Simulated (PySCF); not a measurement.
# Atomic calculation, with input and output: Ba

- system: Ba, configuration 1s2 2s2 2p6 3s2 3p6 3d10 4s2 4p6 4d10 5s2 5p6 5d1 6s1, multiplicity 3.
- method: unrestricted HF, aug-cc-pVQZ-X2C, spin-free X2C-1e, Gaussian nucleus (PySCF)

### The input
```python
from pyscf import gto, scf, dft, mp, cc
import basis_set_exchange as bse
mol = gto.M(atom="Ba 0 0 0", charge=0, spin=2, symmetry="D2h",
            basis=gto.basis.parse(bse.get_basis("aug-cc-pVQZ-X2C", elements=["Ba"], fmt="nwchem")),
            nucmod="G")
mf = scf.UHF(mol).sfx2c1e()
mf.irrep_nelec = {'Ag': (10, 9), 'B1g': (3, 2), 'B2g': (2, 2), 'B3g': (2, 2), 'B1u': (4, 4), 'B2u': (4, 4), 'B3u': (4, 4)}
mf.kernel()
```

The script is an equivalent of what the driver set up; the driver started from orbitals of its own, so the log can be shorter than this script's would be, and it computed the properties (radii, ⟨L²⟩, response) afterwards. It held the occupations shell by shell, which the script's counts by irreducible representation don't always enforce.

### Output (extracts)
```
damping factor = 0
level_shift factor = 0
DIIS = <class 'pyscf.scf.diis.CDIIS'>
diis_start_cycle = 1
diis_space = 10
diis_damp = 0
SCF conv_tol = 1e-09
SCF conv_tol_grad = None
number electrons alpha = 29  beta = 27
cycle= 1 E= -8131.60392716159  delta_E= -0.0016  |g|= 0.0108  |ddm|= 0.0774
cycle= 2 E= -8131.60405210911  delta_E= -0.000125  |g|= 0.00361  |ddm|= 0.0234
cycle= 3 E= -8131.6040777386  delta_E= -2.56e-05  |g|= 0.000874  |ddm|= 0.0241
cycle= 4 E= -8131.60408271484  delta_E= -4.98e-06  |g|= 0.000384  |ddm|= 0.0171
cycle= 5 E= -8131.60408406543  delta_E= -1.35e-06  |g|= 0.000144  |ddm|= 0.01
cycle= 6 E= -8131.60408427589  delta_E= -2.1e-07  |g|= 6.91e-05  |ddm|= 0.00292
cycle= 7 E= -8131.60408433651  delta_E= -6.06e-08  |g|= 2.66e-05  |ddm|= 0.00148
cycle= 8 E= -8131.60408434474  delta_E= -8.23e-09  |g|= 6.28e-06  |ddm|= 0.00081
cycle= 9 E= -8131.60408434509  delta_E= -3.49e-10  |g|= 1.06e-06  |ddm|= 0.000207
converged SCF energy = -8131.60408434509  <S^2> = 2.0040627  2S+1 = 3.0027072
```

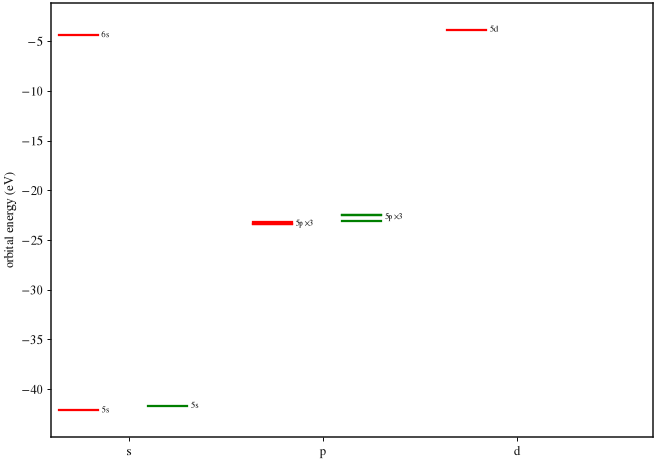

**Figure 1.** Orbital energies of the mean field, from the top down to −42.1 eV, by angular momentum, α spin at the left of each column and β at the right; ×n counts the orbitals under one label. The highest filled orbital is 5d α at −3.83 eV, the lowest empty one s β at 0.0800 eV.

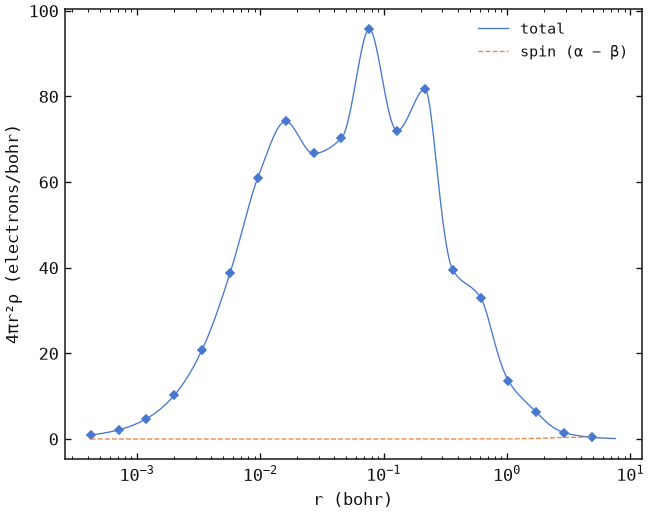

**Figure 2.** Spherically averaged radial density 4πr²ρ of the mean field and its spin part; markers are the stored points, which are sparse, and the line is a monotone interpolation between them. The largest stored value is 95.7 electrons/bohr at r = 0.077 bohr. Root-mean-square radii of the shells: 4p 0.761, 4d 0.862, 5s 1.77, 5p 2.06, 5d 4.26, 6s 5.58 bohr.

### Summary

- outcome: converged
- total energy: −8131.6041 hartree
- ⟨S²⟩: 2.004
- ⟨L²⟩: 6.03
- SCF iterations: 9
- hardware: 1 CPU thread, shared host
- CPU time: 9.9 s (integrals apart)

### Remarks

Radii and densities are those of the two-component orbitals, without the picture-change correction, so the innermost s shells come out slightly too small (about 1 % for 1s near Z = 40, more for heavier atoms). This is not the ground configuration of the species.
